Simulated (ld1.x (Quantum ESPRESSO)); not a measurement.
# Potentials for W that differ in a few settings

Aim: generate and test one potential in full, then change a few of its settings and see what happens to hardness, ghosts and transferability.

The numbers are computed with ld1.x (Quantum ESPRESSO) 7.5 (PBEsol, scalar-relativistic, spin-unpolarised reference atom).

1 further run of the same task is left out (it didn't finish).

**1. The atom and the settings**

The settings as typed:

| Quantity | Value |
| --- | --- |
| element | tungsten (W, Z = 74) |
| type | PAW |
| frozen core | [Kr] 4d10 |
| valence charge | 28 |
| reference configuration | 4f14 5s2 5p6 5d4 6s2 6p0 |
| partial waves | 5s (bound): rcut 1.80, rcutus 2.10 bohr; 6s (bound): rcut 1.80, rcutus 2.10 bohr; 5p (bound): rcut 1.80, rcutus 2.35 bohr; 6p (bound, empty): rcut 1.80, rcutus 2.35 bohr; 5d (bound): rcut 1.46, rcutus 1.54 bohr; 5d channel at 0.95 Ry: rcut 1.46, rcutus 1.54 bohr; 4f (bound): rcut 0.90, rcutus 1.20 bohr; 4f channel at 1.95 Ry: rcut 0.90, rcutus 1.20 bohr |
| local potential | all-electron potential smoothed inside 1.30 bohr (lloc = -1) |
| core correction | Bessel-smoothed model core inside 1.10 bohr |
| augmentation charge | BESSEL, radius 0.90 bohr |

The nodes and maxima of the atom's own shells, from an earlier all-electron run, set the scale for the radii.

All-electron outer shells of the reference configuration (PBEsol, scalar-relativistic, ld1.x):

| shell | level (eV) | outermost node (bohr) | outermost maximum (bohr) |
| --- | --- | --- | --- |
| 4p | -423.29 | 0.24 | 0.44 |
| 4d | -238.27 | 0.22 | 0.45 |
| 5s | -79.11 | 0.53 | 0.96 |
| 5p | -43.22 | 0.57 | 1.09 |
| 4f | -33.24 | – | 0.43 |
| 6s | -5.75 | 1.28 | 2.64 |
| 5d | -4.51 | 0.63 | 1.49 |
| 6p | -1.33 | 1.54 | 3.70 |

**2. Generation of the first potential**

Contents of W.in:

```
 &input
   title='W', zed=74., rel=1, dft='PBESOL', iswitch=3,
   config='[Xe] 4f14 5d4 6s2 6p0',
   nld=4, rlderiv=2.55, eminld=-8.0, emaxld=5.0, deld=0.04
 /
 &inputp
   pseudotype=3, lpaw=.true., tm=.true., lloc=-1, rcloc=1.30,
   nlcc=.true., new_core_ps=.true., rcore=1.10,
   which_augfun='BESSEL', rmatch_augfun=0.90,
   file_pseudopw='W.UPF', file_wfcaegen='ae.wfc', file_wfcncgen='nc.wfc', file_beta='beta', file_chi='chi', file_wfcusgen='us.wfc'
 /
8
5S  1  0   2.00   0.00  1.80  2.10  0.0
6S  2  0   2.00   0.00  1.80  2.10  0.0
5P  2  1   6.00   0.00  1.80  2.35  0.0
6P  3  1   0.00   0.00  1.80  2.35  0.0
5D  3  2   4.00   0.00  1.46  1.54  0.0
5D  3  2   0.00   0.95  1.46  1.54  0.0
4F  4  3  14.00   0.00  0.90  1.20  0.0
4F  4  3   0.00   1.95  0.90  1.20  0.0
 &test
   configts(1)='4f14 5s2 5p6 5d4 6s2 6p0'
 /
```

Command:

```sh
$ ld1.x < W.in > W.out
```

What the program wrote to W.out (without the banner and most projector matrices):

```text
     Program LD1 v.7.5
     --------------------------- All-electron run ----------------------------

     W
     scalar relativistic calculation

     atomic number is 74.00
     dft =PBESOL   lsd =0 sic =0 latt =0  beta=0.20 tr2=1.0E-14
     Exchange-correlation= PBESOL
                           (   1   4  10   8   0   0   0)
     mesh =1273 r(mesh) =  99.08072 a.u. xmin = -7.00 dx = 0.01250
     1 Ry =  13.60569312 eV, c = 137.03599908

     n l     nl                  e(Ry)          e(Ha)          e(eV)
     1 0     1S 1( 2.00)     -5106.1401     -2553.0700    -69472.5750
     2 0     2S 1( 2.00)      -881.3270      -440.6635    -11991.0646
     2 1     2P 1( 6.00)      -770.7920      -385.3960    -10487.1593
     3 0     3S 1( 2.00)      -202.9587      -101.4793     -2761.3933
     3 1     3P 1( 6.00)      -170.2322       -85.1161     -2316.1277
     4 0     4S 1( 2.00)       -41.8458       -20.9229      -569.3409
     4 1     4P 1( 6.00)       -31.1112       -15.5556      -423.2890
     3 2     3D 1(10.00)      -132.5923       -66.2962     -1804.0105
     5 0     5S 1( 2.00)        -5.8143        -2.9071       -79.1074
     5 1     5P 1( 6.00)        -3.1767        -1.5883       -43.2212
     4 2     4D 1(10.00)       -17.5123        -8.7561      -238.2667
     4 3     4F 1(14.00)        -2.4430        -1.2215       -33.2382
     5 2     5D 1( 4.00)        -0.3316        -0.1658        -4.5117
     6 0     6S 1( 2.00)        -0.4223        -0.2112        -5.7458
     6 1     6P 1( 0.00)        -0.0979        -0.0489        -1.3315

     final scf error:  2.3E-15 reached in  33 iterations

     Etot =  -32275.537659 Ry,  -16137.768830 Ha, -439131.060773 eV

     Ekin =   35567.121355 Ry,   17783.560677 Ha,  483915.338422 eV
     Encl =  -79818.466412 Ry,  -39909.233206 Ha,-1085985.559547 eV
     Eh   =   12611.683664 Ry,    6305.841832 Ha,  171590.697692 eV
     Exc  =    -635.876266 Ry,    -317.938133 Ha,   -8651.537340 eV

     normalization and overlap integrals

     s(1S/1S) =  1.000000  <r> =   0.0183  <r2> =    0.0005  r(max) =   0.0115
     s(2S/2S) =  1.000000  <r> =   0.0776  <r2> =    0.0071  r(max) =   0.0653
     s(2P/2P) =  1.000000  <r> =   0.0694  <r2> =    0.0059  r(max) =   0.0541
     s(3S/3S) =  1.000000  <r> =   0.2011  <r2> =    0.0462  r(max) =   0.1842
     s(3P/3P) =  1.000000  <r> =   0.2014  <r2> =    0.0470  r(max) =   0.1842
     s(4S/4S) =  1.000000  <r> =   0.4496  <r2> =    0.2282  r(max) =   0.4204
     s(4P/4P) =  1.000000  <r> =   0.4781  <r2> =    0.2601  r(max) =   0.4419
     s(3D/3D) =  1.000000  <r> =   0.1824  <r2> =    0.0390  r(max) =   0.1490
     s(5S/5S) =  1.000000  <r> =   1.0667  <r2> =    1.2791  r(max) =   0.9593
     s(5P/5P) =  1.000000  <r> =   1.2493  <r2> =    1.7719  r(max) =   1.0870
     s(4D/4D) =  1.000000  <r> =   0.5115  <r2> =    0.3032  r(max) =   0.4531
     s(4F/4F) =  1.000000  <r> =   0.6078  <r2> =    0.4646  r(max) =   0.4310
     s(5D/5D) =  1.000000  <r> =   2.0716  <r2> =    5.2601  r(max) =   1.4858
     s(6S/6S) =  1.000000  <r> =   3.1621  <r2> =   11.4190  r(max) =   2.6404
     s(6P/6P) =  1.000000  <r> =   4.7859  <r2> =   27.0086  r(max) =   3.7004

     ------------------------ End of All-electron run ------------------------

     --------------------- Generating PAW atomic setup --------------------

      Generating local potential from pseudized AE potential:
      Matching radius rcloc =   1.3000

      Local pseudo, rcloc= 1.311 Estimated cut-off energy=    14.56 Ry

      Computing core charge for nlcc:

       r > 1.10 : true rho core
      Core charge pseudized with two Bessel functions
      Integrated core pseudo-charge :   5.55
      Wfc-us  5S rcutus= 2.108  Estimated cut-off energy=    13.11 Ry
      Wfc-us  6S rcutus= 2.108  Estimated cut-off energy=    26.69 Ry
      Wfc-us  5P rcutus= 2.330  Estimated cut-off energy=    16.22 Ry
      Wfc-us  6P rcutus= 2.330  Estimated cut-off energy=    30.40 Ry
      Wfc-us  5D rcutus= 1.523  Estimated cut-off energy=    47.85 Ry
      Wfc-us  5D rcutus= 1.523  Estimated cut-off energy=    50.41 Ry
      Wfc-us  4F rcutus= 1.186  Estimated cut-off energy=   115.12 Ry
      Wfc-us  4F rcutus= 1.186  Estimated cut-off energy=    97.24 Ry

     Required augmentation: BESSEL   radius:    0.900000
     Suggested rho cutoff for augmentation: 190.37 Ry

     Estimated PAW energy =-1299.588719 Ryd

     The PAW screened D coefficients
     5.78523     9.12546     0.00000     0.00000     0.00000     0.00000
     0.00000     0.00000
     9.12546     8.68685     0.00000     0.00000     0.00000     0.00000
     0.00000     0.00000
     0.00000     0.00000    -0.52522     2.09692     0.00000     0.00000
     0.00000     0.00000
     0.00000     0.00000     2.09692     1.96831     0.00000     0.00000
     0.00000     0.00000
     0.00000     0.00000     0.00000     0.00000     0.66221     0.62709
     0.00000     0.00000
     0.00000     0.00000     0.00000     0.00000     0.62709     0.59781
     0.00000     0.00000
     0.00000     0.00000     0.00000     0.00000     0.00000     0.00000
    -4.71104    -0.61607
     0.00000     0.00000     0.00000     0.00000     0.00000     0.00000
    -0.61607     0.62080

     The PAW descreened D coefficients (US)
    12.08254    -6.97096     0.00000     0.00000     0.00000     0.00000
     0.00000     0.00000
    -6.97096    -8.00318     0.00000     0.00000     0.00000     0.00000
     0.00000     0.00000
     0.00000     0.00000    20.76499    -7.96486     0.00000     0.00000
     0.00000     0.00000
     0.00000     0.00000    -7.96486   -10.15206     0.00000     0.00000
     0.00000     0.00000
     0.00000     0.00000     0.00000     0.00000    -0.86935    -0.77719
     0.00000     0.00000
     0.00000     0.00000     0.00000     0.00000    -0.77719    -0.68823
     0.00000     0.00000
     0.00000     0.00000     0.00000     0.00000     0.00000     0.00000
    18.82316    11.51748
     0.00000     0.00000     0.00000     0.00000     0.00000     0.00000
    11.51748     6.39304

     ------------------- End of pseudopotential generation -------------------

     [... the all-electron block is printed once more ...]


     Computing logarithmic derivative in   2.55922
     Computing logarithmic derivative in   2.55922
     Computing the partial wave expansion
     R is outside the sphere for l=    0 j= 0.00
     R is outside the sphere for l=    0 j= 0.00
     R is outside the sphere for l=    1 j= 0.00
     R is outside the sphere for l=    1 j= 0.00
     R is outside the sphere for l=    2 j= 0.00
     R is outside the sphere for l=    2 j= 0.00
     R is outside the sphere for l=    3 j= 0.00
     R is outside the sphere for l=    3 j= 0.00

     ---------------------- Testing the pseudopotential ----------------------

     W
     scalar relativistic calculation

     atomic number is 74.00   valence charge is 28.00
     dft = SLA  PW   PSX  PSC   lsd =0 sic =0 latt =0  beta=0.20 tr2=1.0E-14
     mesh =1273 r(mesh) =  99.08072 xmin = -7.00 dx = 0.01250

     n l     nl             e AE (Ry)        e PS (Ry)    De AE-PS (Ry)
     4 3     4F   1(14.00)       -2.44296       -2.44277       -0.00019
     1 0     5S   1( 2.00)       -5.81428       -5.81418       -0.00011
     2 1     5P   1( 6.00)       -3.17670       -3.17660       -0.00009
     3 2     5D   1( 4.00)       -0.33160       -0.33157       -0.00003
     2 0     6S   1( 2.00)       -0.42231       -0.42232        0.00001
     3 1     6P   1( 0.00)       -0.09787       -0.09787        0.00001

     eps = 9.6E-15  iter = 16

     Etot =  -32275.537659 Ry,  -16137.768830 Ha, -439131.060773 eV
     Etotps = -1299.588561 Ry,    -649.794281 Ha,  -17681.803149 eV

     Ekin =    1282.460088 Ry,     641.230044 Ha,   17448.758399 eV
     Encl =   -2643.382558 Ry,   -1321.691279 Ha,  -35965.051894 eV
     Ehrt =     697.210594 Ry,     348.605297 Ha,    9486.033386 eV
     Ecxc =    -635.876685 Ry,    -317.938343 Ha,   -8651.543041 eV
     (Ecc =     -11.477625 Ry,      -5.738812 Ha,    -156.161041 eV)

     ---------------------- End of pseudopotential test ----------------------
```

Wall time 1.8 s (1 thread, shared host). This counts the later configuration tests of the new file too.

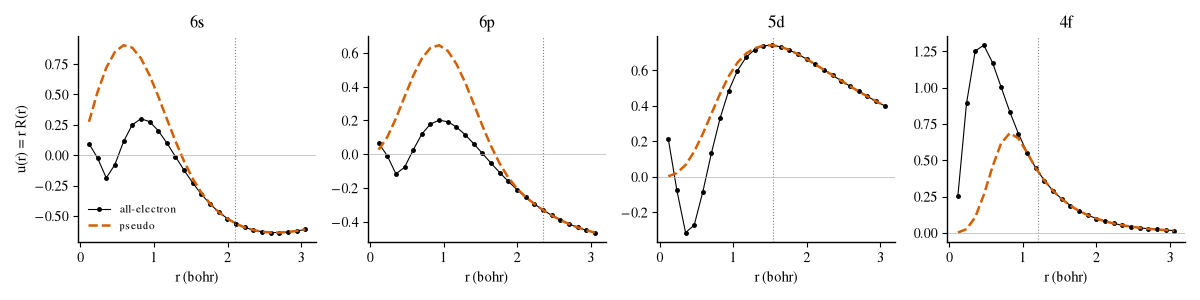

All-electron and pseudo partial waves (6s, 6p, 5d, 4f), with the matching radii dotted. The curves join 26 sampled radii, too few to resolve the innermost nodes.

**3. Transferability test**

Contents of W.test.in:

```
 &input
   title='W', zed=74., rel=1, dft='PBESOL', iswitch=2,
   config='[Xe] 4f14 5d4 6s2 6p0'
 /
 &test
   file_pseudo='W.UPF', nconf=8,
   configts(1)='4f14 5s2 5p6 5d4 6s2 6p0',
   configts(2)='4f14 5s2 5p6 5d4 6s1 6p0',
   configts(3)='4f14 5s2 5p6 5d4 6s0 6p0',
   configts(4)='4f14 5s2 5p6 5d3 6s0 6p0',
   configts(5)='4f14 5s2 5p6 5d5 6s1 6p0',
   configts(6)='4f14 5s2 5p6 5d4 6s1.5 6p0',
   configts(7)='4f14 5s2 5p6 5d4.5 6s1.5 6p0',
   configts(8)='4f14 5s2 5p6 5d4 6s0 6p2'
 /
```

Command:

```sh
$ ld1.x < W.test.in > W.test.out
```

W.test.out, the pseudopotential blocks, each with the warnings that came before it:

```text
     ---------------------- Testing the pseudopotential ----------------------

     W
     scalar relativistic calculation

     atomic number is 74.00   valence charge is 28.00
     dft =SLA  PW   PSX  PSC   lsd =0 sic =0 latt =0  beta=0.20 tr2=1.0E-14
     mesh =1273 r(mesh) =  99.08072 xmin = -7.00 dx = 0.01250

     n l     nl             e AE (Ry)        e PS (Ry)    De AE-PS (Ry)
     4 3     4F   1(14.00)       -2.44296       -2.44277       -0.00019
     1 0     5S   1( 2.00)       -5.81428       -5.81418       -0.00011
     2 1     5P   1( 6.00)       -3.17670       -3.17660       -0.00009
     3 2     5D   1( 4.00)       -0.33160       -0.33157       -0.00003
     2 0     6S   1( 2.00)       -0.42231       -0.42232        0.00001
     3 1     6P   1( 0.00)       -0.09787       -0.09787        0.00001

     eps = 1.9E-15  iter = 19

     Etot =  -32275.537659 Ry,  -16137.768830 Ha, -439131.060774 eV
     Etotps = -1299.588560 Ry,    -649.794280 Ha,  -17681.803139 eV

     Ekin =    1282.460083 Ry,     641.230041 Ha,   17448.758330 eV
     Encl =   -2643.382551 Ry,   -1321.691275 Ha,  -35965.051793 eV
     Ehrt =     697.210592 Ry,     348.605296 Ha,    9486.033362 eV
     Ecxc =    -635.876685 Ry,    -317.938342 Ha,   -8651.543037 eV
     (Ecc =     -11.477625 Ry,      -5.738812 Ha,    -156.161041 eV)

     ---------------------- End of pseudopotential test ----------------------

     ---------------------- Testing the pseudopotential ----------------------

     W
     [...]
     n l     nl             e AE (Ry)        e PS (Ry)    De AE-PS (Ry)
     4 3     4F   1(14.00)       -2.99442       -2.93626       -0.05816  !
     1 0     5S   1( 2.00)       -6.36615       -6.33949       -0.02666  !
     2 1     5P   1( 6.00)       -3.73018       -3.70715       -0.02304  !
     3 2     5D   1( 4.00)       -0.86540       -0.86038       -0.00502  !
     2 0     6S   1( 1.00)       -0.89848       -0.90515        0.00668  !
     3 1     6P   1( 0.00)       -0.49824       -0.50642        0.00818  !

     eps = 6.4E-16  iter = 36

     Etot =  -32274.881712 Ry,  -16137.440856 Ha, -439122.136149 eV
     Etotps = -1298.929517 Ry,    -649.464759 Ha,  -17672.836399 eV
     dEtot_ae =       0.655948 Ry
     dEtot_ps =       0.659043 Ry,   Delta E=      -0.003095 Ry

     [...]
     ---------------------- End of pseudopotential test ----------------------

     Warning: n=2, l=1 expected 0 nodes, found 1
     Warning: n=4, l=3 expected 0 nodes, found 1
     ---------------------- Testing the pseudopotential ----------------------

     W
     [...]
     n l     nl             e AE (Ry)        e PS (Ry)    De AE-PS (Ry)
     4 3     4F   1(14.00)       -3.62544       -3.67573        0.05028  !
     1 0     5S   1( 2.00)       -6.99639       -7.01758        0.02119  !
     2 1     5P   1( 6.00)       -4.36014       -4.37429        0.01415  !
     3 2     5D   1( 4.00)       -1.46302       -1.46727        0.00425
     2 0     6S   1( 0.00)       -1.41469       -1.42823        0.01354  !
     3 1     6P   1( 0.00)       -0.94600       -0.94544       -0.00056

     eps = 4.9E-15  iter = 24

     Etot =  -32273.728137 Ry,  -16136.864069 Ha, -439106.440969 eV
     Etotps = -1297.783285 Ry,    -648.891643 Ha,  -17657.241117 eV
     dEtot_ae =       1.809522 Ry
     dEtot_ps =       1.805275 Ry,   Delta E=       0.004247 Ry

     [...]
     ---------------------- End of pseudopotential test ----------------------
```

5 tests gave no usable energy difference (4f14 5s2 5p6 5d3 6s0 6p0; 4f14 5s2 5p6 5d5 6s1 6p0; 4f14 5s2 5p6 5d4 6s1.5 6p0; 4f14 5s2 5p6 5d4.5 6s1.5 6p0; others); the test run stopped with "negative rho".

The tests as a table, with energies relative to 4f14 5s2 5p6 5d4 6s2 6p0. A star marks tests that logged a warning.

```tsv
valence configuration	charge	ΔE all-electron (eV)	error AE − PS (meV)
4f14 5s2 5p6 5d4 6s1 6p0	+1	8.925	-42
4f14 5s2 5p6 5d4 6s0 6p0 *	+2	24.620	+58
```

**4. Does it scatter like the atom?**

Taken from the files of the generation run. The phase is arctan(r·u′/u) with u = r·R, unwrapped, with energies in Ry. A pole is an energy at which the radial function vanishes at the test radius. The pseudo phase is shifted by a multiple of π to meet the all-electron one at the reference energy. Levels narrower than the energy grid can be missing from the poles. Left out: s, p, where the overlap operator is not positive , so their phases aren't trusted. The last column is the largest difference on the grid between −1 and +1 Ry.

| channel | radius (bohr) | reference (Ry) | poles AE | poles PS | window around the reference with phases within 0.05 rad (Ry) | largest difference near zero (rad) |
| --- | --- | --- | --- | --- | --- | --- |
| d | 2.56 | -0.33 | 0.38 | 0.38 | the whole range | 0.000 |
| f | 2.56 | -2.44 | -2.43, 4.07 | -2.43, 4.07 | the whole range | 0.000 |

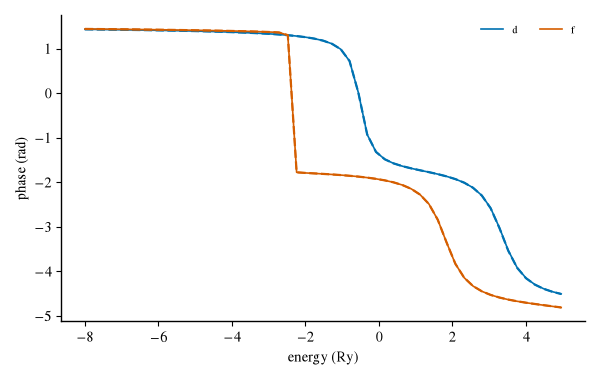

All-electron (solid) and pseudo (dashed) phases against energy.

**5. Plane-wave convergence, by spherical Bessel functions**

This step uses the generator's waves and projectors in a separate script. Basis: spherical Bessel functions vanishing at 20 bohr, q² up to the cutoff; potential fixed at the reference.

No cutoffs are read. The overlap operator is not positive in s, p (lowest eigenvalue -0.447), so the test is not defined there. The ghost test is not conclusive.

[end of part 1 of 2]
